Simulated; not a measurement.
# A defect in a wire: Ir wire along [110], 2 atoms a period, Pt in place of one Ir, part 3 of 4

What does the defect do to the conductance?

DFT PBE, plane waves, PAW; relaxation of a wire's period (the session's first sound run).

So far, conductance of the lead as this run defines it (G₀): step 3 (the perfect wire) 7.98.

## 4. Relaxation of the scattering region

This step: DFT PBE, plane waves, PAW; relaxation of a junction in a wire, ends held.

System of this step: Ir wire along [110], 2 atoms a period, Pt in place of one Ir. The cell holds 18 atoms: 17 Ir and 1 Pt. Its edges and angles: a = 8.735 Å, b = 8.168 Å, c = 21.972 Å, α = 90.0°, β = 90.0°, γ = 90.0°. Regions: held atoms, 12 atoms (12 Ir); free atoms, 6 atoms (5 Ir and 1 Pt). Vacuum lies along a and b. The structure's axis is c.

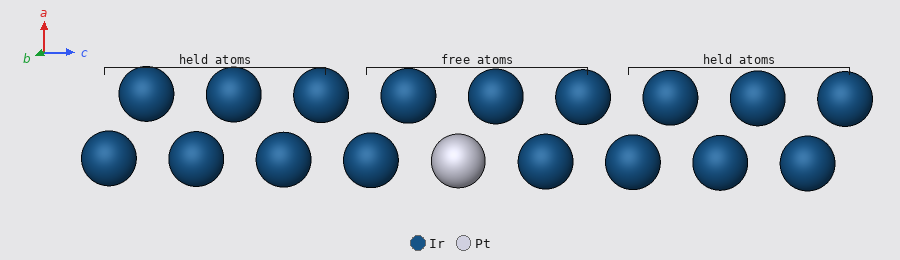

The cell of this step (iridium blue, platinum light grey).

6 atoms at the defect are free to relax, while 12 stay where the perfect wire has them, so that the ends still repeat as a lead. The cutoff is set under the files' recommended one to save time.

File input.yaml:

```yaml
crystal:
  lattice:
    - [8.735, 0.0, 0.0]
    - [0.0, 8.168, 0.0]
    - [0.0, 0.0, 21.9721638199]
  atoms:
    - { symbol: Ir, position: [0.393497795, 0.424336134, 0.0], spin: 0.52 }
    - { symbol: Ir, position: [0.606502205, 0.575694672, 0.055555556], spin: 0.52 }
    - { symbol: Ir, position: [0.393497795, 0.424336134, 0.111111111], spin: 0.52 }
    - { symbol: Ir, position: [0.606502205, 0.575694672, 0.166666667], spin: 0.52 }
    - { symbol: Ir, position: [0.393497795, 0.424336134, 0.222222222], spin: 0.52 }
    - { symbol: Ir, position: [0.606502205, 0.575694672, 0.277777778], spin: 0.52 }
    - { symbol: Ir, position: [0.393497795, 0.424336134, 0.333333333], spin: 0.52 }
    - { symbol: Ir, position: [0.606502205, 0.575694672, 0.388888889], spin: 0.52 }
    - { symbol: Pt, position: [0.393497795, 0.424336134, 0.444444444], spin: 0.6 }
    - { symbol: Ir, position: [0.606502205, 0.575694672, 0.5], spin: 0.52 }
    - { symbol: Ir, position: [0.393497795, 0.424336134, 0.555555556], spin: 0.52 }
    - { symbol: Ir, position: [0.606502205, 0.575694672, 0.611111111], spin: 0.52 }
    - { symbol: Ir, position: [0.393497795, 0.424336134, 0.666666667], spin: 0.52 }
    - { symbol: Ir, position: [0.606502205, 0.575694672, 0.722222222], spin: 0.52 }
    - { symbol: Ir, position: [0.393497795, 0.424336134, 0.777777778], spin: 0.52 }
    - { symbol: Ir, position: [0.606502205, 0.575694672, 0.833333333], spin: 0.52 }
    - { symbol: Ir, position: [0.393497795, 0.424336134, 0.888888889], spin: 0.52 }
    - { symbol: Ir, position: [0.606502205, 0.575694672, 0.944444444], spin: 0.52 }
magnetization:
  spin_polarized: true
kpoints:
  mp_grid: { grid: [1, 1, 2] }
scf:
  occupations: { method: fermi_dirac, width: 0.1 }
hamiltonian:
  xc: pbe
relax:
  constraints: [{ sites: [0, 1, 2, 3, 4, 5, 12, 13, 14, 15, 16, 17] }]
  f_tol: 0.06
  max_steps: 35
basis:
  ecutwfc: "350 eV"
```

On the command line:

```bash
dft run input.yaml --threads 4 --pin off --max-ram 16384MiB --backend cpu --events-out ev --progress --plain --runs-dir out
```

Numbers of over 12 decimals in the logs are rounded to 6 here.

The log of the run:

```text
[...]
Warning: crystal.symmetry: narrowed to the stabiliser of the relax constraints — unitary ops 2 → 1; lowered at sites 5, 11 (the operations that carried what is held of a site onto what its image site leaves free; the constrained walk keeps no symmetry that its constraints do not admit)
[...]
Crystal: 18 atoms, lattice volume = 1567.659 Å³
Basis set: ecut = 350 eV, 23345 PW (Γ), exchange–correlation on 108×100×270 points (8 copies of the dense FFT grid, shifted against one another)
Bands: 190, of which v1, the nominal top of the filled ones, is band 154 counted from 1 (153 counted from 0)
Symmetry: 1 space group operations
k-points: 2
[...]
Starting moments: Σ|m| = 9.44 μB on 18 of 18 sites
[...]
SCF iter   1: F=—  HF=-215366.820636 eV  |F-HF|=—  |Δ(HF+E_count)|=         —  Δρ=1.30e-2 (↑1.30e-2 ↓1.20e-2)  dr2=1.57e1  dr2_m=1.91e-1  M=8.952 μB ∫|m|=8.960 μB  β_m=0.30  ethr=3.10e-3  ⟨swp⟩=7.0  Hψ=2772  notcnv=0  defer=14
[...]
SCF iter  10: F=-215371.374967 eV  HF=-215371.374982 eV  |F-HF|=1.52e-5  |Δ(HF+E_count)|=   1.79e-5  Δρ=2.01e-5 (↑2.01e-5 ↓1.89e-5)  dr2=2.22e-5  dr2_m=2.44e-6  M=10.608 μB ∫|m|=10.682 μB  ethr=1.73e-8  ⟨swp⟩=2.0  Hψ=2197  notcnv=0
SCF 1 converged in 10 iterations: F = -215371.374967 eV  dr2 = 2.22e-5
[...]
relax step   1: F+E_penalty+E_count = -215371.37496712 eV  Δ(F+E_penalty+E_count) = +0.000e0 eV  max|allowed force component| = 9.613e-1 eV/Å  Δτ_max = 0.0000 Å  (10 SCF iters, dr2 threshold 9.00e-5 eV, accepted)
[...]
SCF iter   7: F=-215371.500672 eV  HF=-215371.500685 eV  |F-HF|=1.26e-5  |Δ(HF+E_count)|=   1.28e-5  Δρ=1.67e-5 (↑1.30e-5 ↓1.67e-5)  dr2=1.66e-5  dr2_m=1.69e-6  M=10.269 μB ∫|m|=10.341 μB  ethr=1.24e-8  ⟨swp⟩=1.5  Hψ=1964  notcnv=0
SCF 2 converged in 7 iterations: F = -215371.500672 eV  dr2 = 1.66e-5
[...]
relax step   2: F+E_penalty+E_count = -215371.50067243 eV  Δ(F+E_penalty+E_count) = -1.257e-1 eV  max|allowed force component| = 3.291e-1 eV/Å  Δτ_max = 0.1799 Å  (7 SCF iters, dr2 threshold 5.78e-5 eV, accepted)
SCF iter   1: F=—  HF=-215371.547104 eV  |F-HF|=—  |Δ(HF+E_count)|=         —  Δρ=1.49e-3 (↑1.49e-3 ↓1.36e-3)  dr2=8.52e-2  dr2_m=8.30e-3  M=10.157 μB ∫|m|=10.231 μB  β_m=0.30  ethr=2.48e-4  ⟨swp⟩=4.0  Hψ=1951  notcnv=0  defer=28
[...]
SCF iter   9: F=-215371.543097 eV  HF=-215371.543098 eV  |F-HF|=1.18e-6  |Δ(HF+E_count)|=   3.60e-7  Δρ=3.50e-6 (↑2.81e-6 ↓3.50e-6)  dr2=1.45e-6  dr2_m=4.52e-8  M=9.966 μB ∫|m|=10.035 μB  ethr=2.20e-9  ⟨swp⟩=2.0  Hψ=2139  notcnv=0
SCF 3 converged in 9 iterations: F = -215371.543097 eV  dr2 = 1.45e-6
relax step   3: F+E_penalty+E_count = -215371.54309702 eV  Δ(F+E_penalty+E_count) = -4.242e-2 eV  max|allowed force component| = 3.578e-1 eV/Å  Δτ_max = 0.1069 Å  (9 SCF iters, dr2 threshold 6.77e-6 eV, accepted)
[... from here on, the SCF cycles and remarks between the steps are left out ...]
relax step   4: F+E_penalty+E_count = -215371.66877018 eV  Δ(F+E_penalty+E_count) = -1.257e-1 eV  max|allowed force component| = 5.176e-1 eV/Å  Δτ_max = 0.2000 Å  (9 SCF iters, dr2 threshold 1.50e-5 eV, accepted)
relax step   5: F+E_penalty+E_count = -215371.98043229 eV  Δ(F+E_penalty+E_count) = -3.117e-1 eV  max|allowed force component| = 6.662e-1 eV/Å  Δτ_max = 0.1950 Å  (10 SCF iters, dr2 threshold 1.00e-4 eV, accepted)
relax step   6: F+E_penalty+E_count = -215372.27608352 eV  Δ(F+E_penalty+E_count) = -2.957e-1 eV  max|allowed force component| = 6.282e-1 eV/Å  Δτ_max = 0.1949 Å  (11 SCF iters, dr2 threshold 1.00e-4 eV, accepted)
relax step   7: F+E_penalty+E_count = -215372.47409664 eV  Δ(F+E_penalty+E_count) = -1.980e-1 eV  max|allowed force component| = 4.541e-1 eV/Å  Δτ_max = 0.1950 Å  (9 SCF iters, dr2 threshold 1.00e-4 eV, accepted)
relax step   8: F+E_penalty+E_count = -215372.68706375 eV  Δ(F+E_penalty+E_count) = -2.130e-1 eV  max|allowed force component| = 4.359e-1 eV/Å  Δτ_max = 0.1978 Å  (8 SCF iters, dr2 threshold 1.00e-4 eV, accepted)
relax step   9: F+E_penalty+E_count = -215372.89470115 eV  Δ(F+E_penalty+E_count) = -2.076e-1 eV  max|allowed force component| = 4.236e-1 eV/Å  Δτ_max = 0.1954 Å  (8 SCF iters, dr2 threshold 9.93e-5 eV, accepted)
relax step  10: F+E_penalty+E_count = -215372.98954699 eV  Δ(F+E_penalty+E_count) = -9.485e-2 eV  max|allowed force component| = 3.319e-1 eV/Å  Δτ_max = 0.1951 Å  (7 SCF iters, dr2 threshold 1.00e-4 eV, accepted)
relax step  11: F+E_penalty+E_count = -215373.09192185 eV  Δ(F+E_penalty+E_count) = -1.024e-1 eV  max|allowed force component| = 3.971e-1 eV/Å  Δτ_max = 0.1950 Å  (9 SCF iters, dr2 threshold 6.76e-5 eV, accepted)
relax step  12: F+E_penalty+E_count = -215373.16863922 eV  Δ(F+E_penalty+E_count) = -7.672e-2 eV  max|allowed force component| = 2.183e-1 eV/Å  Δτ_max = 0.1951 Å  (8 SCF iters, dr2 threshold 9.68e-5 eV, accepted)
relax step  13: F+E_penalty+E_count = -215373.16718015 eV  Δ(F+E_penalty+E_count) = +1.459e-3 eV  max|allowed force component| = 2.156e-1 eV/Å  Δτ_max = 0.2000 Å  (12 SCF iters, dr2 threshold 1.44e-5 eV, rejected (line search))
relax step  14: F+E_penalty+E_count = -215373.17794279 eV  Δ(F+E_penalty+E_count) = -9.304e-3 eV  max|allowed force component| = 7.145e-2 eV/Å  Δτ_max = 0.1000 Å  (14 SCF iters, accepted)
relax step  15: F+E_penalty+E_count = -215373.17793402 eV  Δ(F+E_penalty+E_count) = +8.770e-6 eV  max|allowed force component| = 8.313e-2 eV/Å  Δτ_max = 0.0805 Å  (11 SCF iters, rejected (line search))
SCF iter   1: F=—  HF=-215373.180977 eV  |F-HF|=—  |Δ(HF+E_count)|=         —  Δρ=6.57e-4 (↑6.57e-4 ↓5.13e-4)  dr2=9.46e-3  dr2_m=1.24e-3  M=6.429 μB ∫|m|=7.500 μB  β_m=0.65  ethr=2.55e-5  ⟨swp⟩=2.5  Hψ=1366  notcnv=0  defer=28
[...]
SCF iter  10: F=-215373.180015 eV  HF=-215373.180015 eV  |F-HF|=2.12e-8  |Δ(HF+E_count)|=   2.44e-8  Δρ=5.30e-7 (↑5.04e-7 ↓5.30e-7)  dr2=2.59e-8  dr2_m=1.37e-9  M=6.441 μB ∫|m|=7.500 μB  ethr=1.82e-11  ⟨swp⟩=2.0  Hψ=2358  notcnv=0
[...]
SCF 16 converged in 10 iterations: F = -215373.180015 eV  dr2 = 2.59e-8
relax step  16: F+E_penalty+E_count = -215373.18001528 eV  Δ(F+E_penalty+E_count) = -2.072e-3 eV  max|allowed force component| = 1.688e-2 eV/Å  Δτ_max = 0.0391 Å  (10 SCF iters, accepted)
SCF converged after 10 iterations
Magnetization: 6.4409 μB (156.7204 up, 150.2796 down)
Absolute magnetization: 7.5013 μB (∫|ρ↑−ρ↓|, with the PAW one-centre terms)
[...]
Per-site moments (μB) at R_I (Å): [(0.556266, 1.007058), (0.563702, 1.007058), (0.527413, 1.007058), (0.411368, 1.007058), (0.274759, 1.007058), (0.135444, 1.007058), (0.024729, 1.018842), (0.031578, 1.016522), (-0.013901, 1.041948), (-0.051820, 1.016522), (-0.140369, 1.011381), (-0.159069, 1.011381), (0.111369, 1.007058), (0.390314, 1.007058), (0.463568, 1.007058), (0.553614, 1.007058), (0.568725, 1.007058), (0.548953, 1.007058)]
Free energy (F): -215373.180015 eV
[...]
Internal energy: -215371.733196 eV  (E = F + TS)
E sigma→0 (E₀):  -215372.456606 eV
Entropy (-TS):   -1.446819 eV (-80.379 meV/atom)
Fermi energy:    -0.358107 eV
[...]
--- Forces (eV/Å), atoms counted from 1 ---
  atom   1  Ir    -0.06490030    -0.16561454    -0.11659383
  atom   2  Ir     0.11069282     0.18432614    -0.01359743
  atom   3  Ir     0.19407732    -0.02816938     0.15314109
  atom   4  Ir    -0.41359105    -0.40845808     0.17191124
  atom   5  Ir     0.49148608     0.62991565     1.36118011
  atom   6  Ir    -0.17824240    -0.12500637     0.70610435
  atom   7  Ir     0.01159372     0.00088112    -0.00881078
  atom   8  Ir     0.00934256    -0.00979103    -0.00138127
  atom   9  Pt     0.00449520     0.00945242     0.01173801
  atom  10  Ir    -0.00616823     0.00970260    -0.01421200
  atom  11  Ir    -0.01499668    -0.00819380    -0.00014050
  atom  12  Ir     0.01688069     0.00336159    -0.00740715
  atom  13  Ir     0.19961537     0.23090071    -0.46576776
  atom  14  Ir    -0.68335818    -0.72579543    -1.51153263
  atom  15  Ir     0.56408602     0.34655024    -0.25087576
  atom  16  Ir    -0.22779338     0.00901561    -0.07658829
  atom  17  Ir    -0.05797718    -0.11188281     0.00615394
  atom  18  Ir     0.04475402     0.15877072     0.05669559
  max |Σ_I F_I| component: 3.46e-5 eV/Å
--- Relaxed structure (16 steps of the walk, 14 accepted, 0 SCFs on fresh bases) ---
  F+E_penalty+E_count = -215373.18001528 eV   max|allowed force component| = 1.688e-2 eV/Å
  atoms:
    - { symbol: Ir, position: [0.393497795, 0.424336, -5.555553914281406e-11] }
    - { symbol: Ir, position: [0.606502205, 0.575695, 0.055556] }
    - { symbol: Ir, position: [0.393497795, 0.424336, 0.111111] }
    - { symbol: Ir, position: [0.606502205, 0.575695, 0.166667] }
    - { symbol: Ir, position: [0.393497795, 0.424336, 0.222222] }
    - { symbol: Ir, position: [0.606502205, 0.575695, 0.277778] }
    - { symbol: Ir, position: [0.453195, 0.362674, 0.333207] }
    - { symbol: Ir, position: [0.525781, 0.619402, 0.385125] }
    - { symbol: Pt, position: [0.383304, 0.388865, 0.449521] }
    - { symbol: Ir, position: [0.601590, 0.558656, 0.490769] }
    - { symbol: Ir, position: [0.464703, 0.354657, 0.561636] }
    - { symbol: Ir, position: [0.547525, 0.620292, 0.601843] }
    - { symbol: Ir, position: [0.393497795, 0.424336, 0.666667] }
    - { symbol: Ir, position: [0.606502205, 0.575695, 0.722222] }
    - { symbol: Ir, position: [0.393497795, 0.424336, 0.777778] }
    - { symbol: Ir, position: [0.606502205, 0.575695, 0.833333] }
    - { symbol: Ir, position: [0.393497795, 0.424336, 0.888889] }
    - { symbol: Ir, position: [0.606502205, 0.575695, 0.944444] }
```

Run time: 6.4 min. Hardware: 4 threads of Arm Neoverse V1, shared host; peak memory 3.3 GiB.

The steps of the relaxation:

| step | energy less that of the first step (eV) | largest force component (eV/Å) |
| --- | --- | --- |
| 1 | 0.0000 | 0.9613 |
| 2 | -0.1257 | 0.3291 |
| 3 | -0.1681 | 0.3578 |
| 4 | -0.2938 | 0.5176 |
| 5 | -0.6055 | 0.6662 |
| 6 | -0.9011 | 0.6282 |
| 7 | -1.0991 | 0.4541 |
| 8 | -1.3121 | 0.4359 |
| 9 | -1.5197 | 0.4236 |
| 10 | -1.6146 | 0.3319 |
| 11 | -1.7170 | 0.3971 |
| 12 | -1.7937 | 0.2183 |
| 13 | -1.7922 | 0.2156 |
| 14 | -1.8030 | 0.0715 |
| 15 | -1.8030 | 0.0831 |
| 16 | -1.8050 | 0.0169 |

Relaxation steps 13, 15 were tried and not accepted.

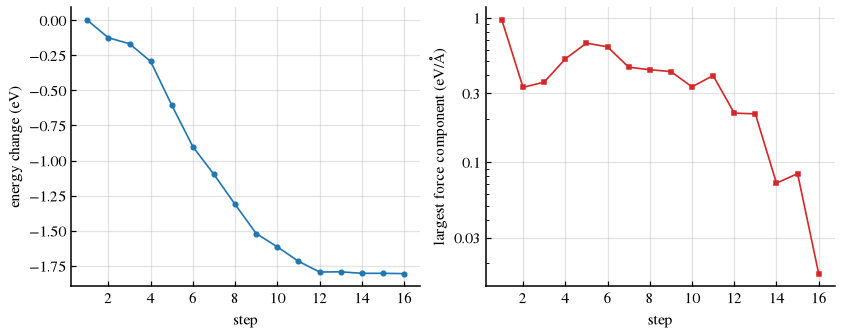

Energy and largest force along the relaxation.

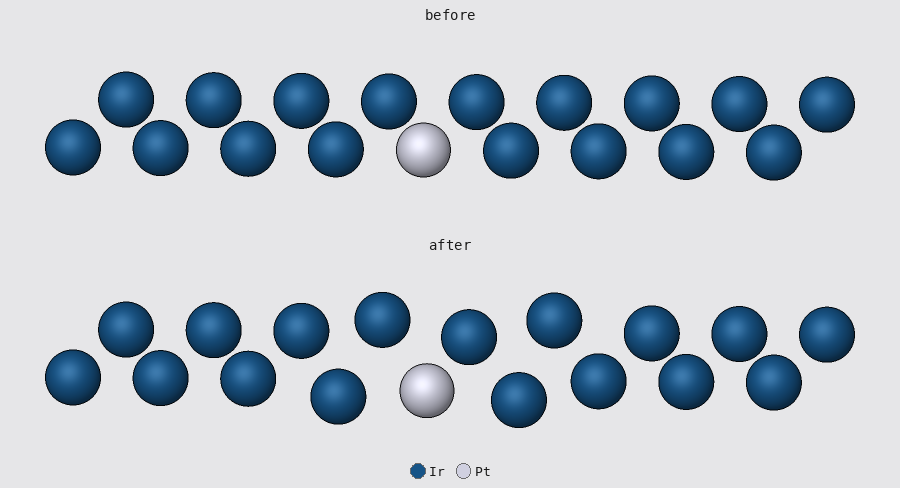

Before and after, at one scale.

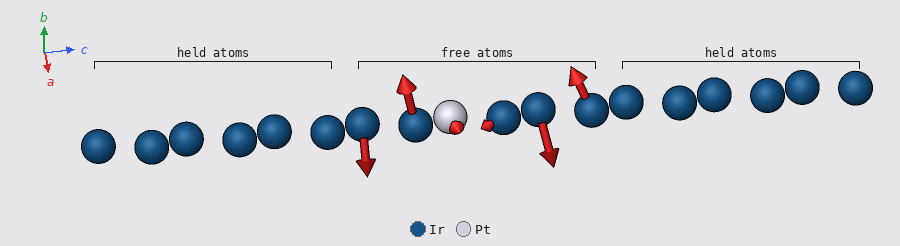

Displacements in the relaxation, exaggerated; the longest in the cell stands for 0.85 Å.

The atoms that moved most (Å):

| atom | dx | dy | dz | length |
| --- | --- | --- | --- | --- |
| Ir11 | 0.622 | -0.569 | 0.134 | 0.854 |
| Ir8 | -0.705 | 0.357 | -0.083 | 0.795 |
| Ir7 | 0.521 | -0.504 | -0.003 | 0.725 |
| Ir12 | -0.515 | 0.364 | -0.204 | 0.663 |
| Pt9 | -0.089 | -0.290 | 0.112 | 0.323 |
| Ir10 | -0.043 | -0.139 | -0.203 | 0.250 |

Numbers from this step:

| Item | Value |
| --- | --- |
| energy at zero smearing | -215372.4566 eV |
| total moment | 6.441 μB |
| absolute moment | 7.501 μB |

Site moment by atom:

| atom | site moment (μB) |
| --- | --- |
| Ir1 | 0.556 |
| Ir2 | 0.564 |
| Ir3 | 0.527 |
| Ir4 | 0.411 |
| Ir5 | 0.275 |
| Ir6 | 0.135 |
| Ir7 | 0.025 |
| Ir8 | 0.032 |
| Pt9 | -0.014 |
| Ir10 | -0.052 |
| Ir11 | -0.140 |
| Ir12 | -0.159 |
| Ir13 | 0.111 |
| Ir14 | 0.390 |
| Ir15 | 0.464 |
| Ir16 | 0.554 |
| Ir17 | 0.569 |
| Ir18 | 0.549 |

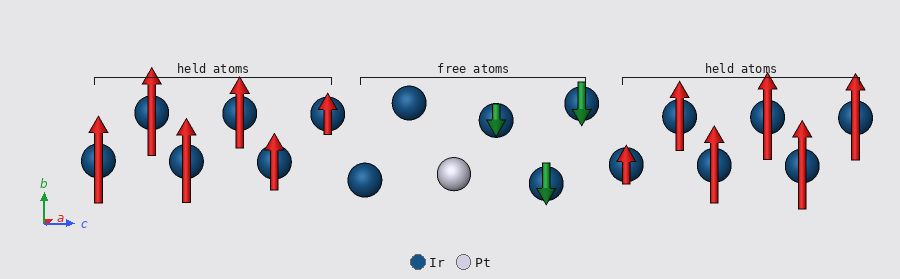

Site moment as arrows, the longest 0.569 μB. Up and down stand for the sign. Arrows give size and sign along the axis of quantisation, drawn up and down the page. Each arrow also spans its atom, so small moments look longer than they are. The two directions have two colours.

The largest force component on a free atom ends at 0.017 eV/Å, under the limit of 0.06. Pt ends nearest to Ir at 2.53 Å, Ir at 2.58 Å, Ir at 2.64 Å and Ir at 2.66 Å. 4 atoms of the wire itself, hydrogen apart, moved by over 0.45 Å, up to 0.85 Å.

(Continued in part 4 of 4.)

[Logs are printed without paths, hosts, clocks, repeated set-up lines and the standing remarks that a program may print on its own settings, such as how far it seeks lower states.]

[Hosts, paths, dates, database ids (printed as entryN), source tags and the programs' standing remarks are cut or masked in the printed files.]
